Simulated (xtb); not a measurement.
# Single-point calculation of C₂H₆S₂Si

System: C₂H₆S₂Si.
Method: GFN2-xTB (xtb 6.7.1).

The geometry comes from this level: GFN2-xTB.

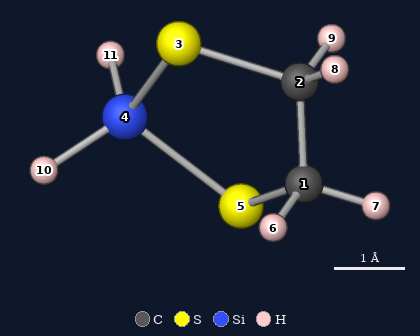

The structure as given in the input (ball-and-stick view, seen at a tilt; atoms are numbered from 1 in the order of the input).

## Input (mol.xyz)
```
11

C     -0.763760     0.912630     0.464260
C     -0.462480    -0.416550     1.114130
S      1.213020    -0.997880     0.667400
Si     1.086910    -0.439280    -1.398080
S     -0.671190     0.785770    -1.357940
H     -0.057360     1.678030     0.785560
H     -1.777910     1.236100     0.696760
H     -0.475490    -0.328320     2.200060
H     -1.177700    -1.178490     0.804290
H      2.270010     0.331840    -1.728990
H      0.815940    -1.583860    -2.247460
```

## File input.inp
```
$chrg 0
$spin 0
$end
```

Machine: 1 thread of Intel Xeon @ 2.50GHz (Skylake/Cascade Lake), 189 GiB of memory available, shared host.

Command:
```bash
xtb --iterations 250 --input input.inp --gfn2 -- mol.xyz > run.log
```

## Log
```
* xtb version 6.7.1
   ID    Z sym.   atoms
    1    6 C      1, 2
    2   16 S      3, 5
    3   14 Si     4
    4    1 H      6-11

           -------------------------------------------------
          |                Calculation Setup                |
           -------------------------------------------------

          program call               : xtb --iterations 250 --input input.inp --gfn2 -- mol.xyz
          coordinate file            : mol.xyz
          omp threads                :                     1

           -------------------------------------------------
          |                 G F N 2 - x T B                 |
           -------------------------------------------------

      * Hamiltonian:
        H0-scaling (s, p, d)           1.850000    2.230000    2.230000
        zeta-weighting                 0.500000
      * Dispersion:
        s8                             2.700000
        a1                             0.520000
        a2                             5.000000
        s9                             5.000000
      * Repulsion:
        kExp                           1.500000    1.000000
        rExp                           1.000000
      * Coulomb:
        alpha                          2.000000
        third order                    shell-resolved
        anisotropic                    true
        a3                             3.000000
        a5                             4.000000
        cn-shift                       1.200000
        cn-exp                         4.000000
        max-rad                        5.000000

          ...................................................
          :                      SETUP                      :
          :.................................................:
          :  # basis functions                  44          :
          :  # atomic orbitals                  41          :
          :  # shells                           19          :
          :  # electrons                        30          :
          :  max. iterations                   250          :
          :  Hamiltonian                  GFN2-xTB          :
          :  restarted?                      false          :
          :  GBSA solvation                  false          :
          :  PC potential                    false          :
          :  electronic temp.          300.0000000     K    :
          :  accuracy                    1.0000000          :
          :  -> integral cutoff          0.2500000E+02      :
          :  -> integral neglect         0.1000000E-07      :
          :  -> SCF convergence          0.1000000E-05 Eh   :
          :  -> wf. convergence          0.1000000E-03 e    :
          :  Broyden damping             0.4000000          :
          :  net charge                          0          :
          :  unpaired electrons                  0          :
          ...................................................

 iter      E             dE          RMSdq      gap      omega  full diag
   1    -15.5935062 -0.155935E+02  0.833E+00    4.95       0.0  T
   2    -15.7228476 -0.129341E+00  0.339E+00    3.73       1.0  T
   3    -15.7296983 -0.685075E-02  0.323E+00    4.22       1.0  T
   4    -15.7449104 -0.152120E-01  0.108E+00    3.87       1.0  T
   5    -15.7470791 -0.216873E-02  0.755E-01    3.96       1.0  T
   6    -15.7472798 -0.200653E-03  0.241E-01    3.96       1.0  T
   7    -15.7475117 -0.231977E-03  0.641E-02    3.93       1.0  T
   8    -15.7475143 -0.257286E-05  0.207E-02    3.93       1.5  T
   9    -15.7475144 -0.541801E-07  0.102E-02    3.93       3.0  T
  10    -15.7475145 -0.124609E-06  0.191E-03    3.93      15.8  T
  11    -15.7475145 -0.129000E-07  0.643E-04    3.93      46.9  T
  12    -15.7475145 -0.845933E-09  0.127E-04    3.93     237.7  T

   *** convergence criteria satisfied after 12 iterations ***

         #    Occupation            Energy/Eh            Energy/eV
      -------------------------------------------------------------
         1        2.0000           -0.7718599             -21.0034
       ...           ...                  ...                  ...
         9        2.0000           -0.4736660             -12.8891
        10        2.0000           -0.4714635             -12.8292
        11        2.0000           -0.4616373             -12.5618
        12        2.0000           -0.4316766             -11.7465
        13        2.0000           -0.4216134             -11.4727
        14        2.0000           -0.3835510             -10.4370
        15        2.0000           -0.3803982             -10.3512 (HOMO)
        16                         -0.2359730              -6.4212 (LUMO)
        17                         -0.2189659              -5.9584
        18                         -0.1904519              -5.1825
        19                         -0.1879946              -5.1156
        20                         -0.1763763              -4.7994
       ...                                ...                  ...
        41                          0.7088552              19.2889
      -------------------------------------------------------------
                  HL-Gap            0.1444252 Eh            3.9300 eV
             Fermi-level           -0.3081856 Eh           -8.3862 eV

 SCC (total)                   0 d,  0 h,  0 min,  0.021 sec
 SCC setup                      ...        0 min,  0.000 sec (  1.002%)
 Dispersion                     ...        0 min,  0.000 sec (  0.475%)
 classical contributions        ...        0 min,  0.000 sec (  0.153%)
 integral evaluation            ...        0 min,  0.004 sec ( 17.159%)
 iterations                     ...        0 min,  0.012 sec ( 56.987%)
 molecular gradient             ...        0 min,  0.005 sec ( 23.080%)
 printout                       ...        0 min,  0.000 sec (  1.053%)

         :::::::::::::::::::::::::::::::::::::::::::::::::::::
         ::                     SUMMARY                     ::
         :::::::::::::::::::::::::::::::::::::::::::::::::::::
         :: total energy             -15.614155335552 Eh    ::
         :: gradient norm              0.000265902594 Eh/a0 ::
         :: HOMO-LUMO gap              3.930010990044 eV    ::
         ::.................................................::
         :: SCC energy               -15.747505457202 Eh    ::
         :: -> isotropic ES            0.025391883372 Eh    ::
         :: -> anisotropic ES          0.001690592192 Eh    ::
         :: -> anisotropic XC          0.005772348797 Eh    ::
         :: -> dispersion             -0.009542697138 Eh    ::
         :: repulsion energy           0.133350121649 Eh    ::
         :: add. restraining           0.000000000000 Eh    ::
         :: total charge               0.000000000000 e     ::
         :::::::::::::::::::::::::::::::::::::::::::::::::::::

           -------------------------------------------------
          |                Property Printout                |
           -------------------------------------------------

    * Orbital Energies and Occupations

         #    Occupation            Energy/Eh            Energy/eV
      -------------------------------------------------------------
         1        2.0000           -0.7718599             -21.0034
       ...           ...                  ...                  ...
         3        2.0000           -0.6716705             -18.2771
         4        2.0000           -0.6432405             -17.5035
         5        2.0000           -0.5953328             -16.1998
         6        2.0000           -0.5397715             -14.6879
         7        2.0000           -0.5297017             -14.4139
         8        2.0000           -0.5053821             -13.7521
         9        2.0000           -0.4736660             -12.8891
        10        2.0000           -0.4714635             -12.8292
        11        2.0000           -0.4616373             -12.5618
        12        2.0000           -0.4316766             -11.7465
        13        2.0000           -0.4216134             -11.4727
        14        2.0000           -0.3835510             -10.4370
        15        2.0000           -0.3803982             -10.3512 (HOMO)
        16                         -0.2359730              -6.4212 (LUMO)
        17                         -0.2189659              -5.9584
        18                         -0.1904519              -5.1825
        19                         -0.1879946              -5.1156
        20                         -0.1763763              -4.7994
        21                         -0.1032278              -2.8090
        22                         -0.0901861              -2.4541
        23                         -0.0513601              -1.3976
        24                         -0.0204741              -0.5571
        25                         -0.0105682              -0.2876
        26                         -0.0046408              -0.1263
       ...                                ...                  ...
        41                          0.7088552              19.2889
      -------------------------------------------------------------
                  HL-Gap            0.1444252 Eh            3.9300 eV
             Fermi-level           -0.3081856 Eh           -8.3862 eV

     #   Z          covCN         q      C6AA      α(0)
     1   6 C        3.835     0.002    20.519     6.445
     2   6 C        3.835     0.002    20.519     6.445
     3  16 S        1.893    -0.321   155.017    20.956
     4  14 Si       3.604     0.522    97.480    18.959
     5  16 S        1.893    -0.321   155.021    20.956
     6   1 H        0.925     0.049     2.330     2.387
     7   1 H        0.925     0.058     2.228     2.334
     8   1 H        0.925     0.058     2.228     2.334
     9   1 H        0.925     0.049     2.331     2.388
    10   1 H        0.922    -0.049     4.067     3.154
    11   1 H        0.921    -0.049     4.066     3.153

 Mol. C6AA /au·bohr⁶  :       2880.121446
 Mol. C8AA /au·bohr⁸  :     115563.562352
 Mol. α(0) /au        :         89.510808

Wiberg/Mayer (AO) data.
largest (>0.10) Wiberg bond orders for each atom

 ---------------------------------------------------------------------------
     #   Z sym  total        # sym  WBO       # sym  WBO       # sym  WBO
 ---------------------------------------------------------------------------
     1   6 C    3.980 --     2 C    1.026     5 S    0.991     6 H    0.978
                             7 H    0.966
     2   6 C    3.980 --     1 C    1.026     3 S    0.991     9 H    0.978
                             8 H    0.966
     3  16 S    2.151 --     2 C    0.991     4 Si   0.986
     4  14 Si   3.739 --     5 S    0.986     3 S    0.986    10 H    0.875
                            11 H    0.875
     5  16 S    2.151 --     1 C    0.991     4 Si   0.986
     6   1 H    0.998 --     1 C    0.978
     7   1 H    0.997 --     1 C    0.966
     8   1 H    0.997 --     2 C    0.966
     9   1 H    0.998 --     2 C    0.978
    10   1 H    0.998 --     4 Si   0.875
    11   1 H    0.998 --     4 Si   0.875
 ---------------------------------------------------------------------------

Topologies differ in total number of bonds
Writing topology from bond orders to xtbtopo.mol

molecular dipole:
                 x           y           z       tot (Debye)
 q only:        0.095      -0.042      -0.125
   full:       -0.063       0.020       0.078       0.260
molecular quadrupole (traceless):
                xx          xy          yy          xz          yz          zz
 q only:       -0.110       1.498      -1.301      -6.677       4.057       1.411
  q+dip:       -0.342       4.999       0.582      -7.991       6.196      -0.241
   full:       -0.289       2.879      -1.003      -8.910       5.701       1.292

           -------------------------------------------------
          | TOTAL ENERGY              -15.614155335552 Eh   |
          | GRADIENT NORM               0.000265902594 Eh/α |
          | HOMO-LUMO GAP               3.930010990044 eV   |
           -------------------------------------------------

------------------------------------------------------------------------
------------------------------------------------------------------------
 total:
 *  cpu-time:     0 d,  0 h,  0 min,  0.039 sec
 * ratio c/w:     0.960 speedup
 SCF:
 *  cpu-time:     0 d,  0 h,  0 min,  0.020 sec
 * ratio c/w:     0.966 speedup
```

## Standard error
```
normal termination of xtb
```

## Results in brief

```json
{"quantity": "outcome", "value": "converged"}
{"quantity": "electrons treated", "value": "30"}
{"quantity": "total energy", "value": "−15.614155 hartree"}
{"quantity": "dispersion energy", "value": "−0.009543 hartree"}
{"quantity": "basis functions", "value": "44"}
{"quantity": "HOMO", "value": "−10.35 eV"}
{"quantity": "LUMO", "value": "−6.42 eV"}
{"quantity": "dipole moment", "value": "0.26 D"}
{"quantity": "peak memory", "value": "0.071 GiB"}
```
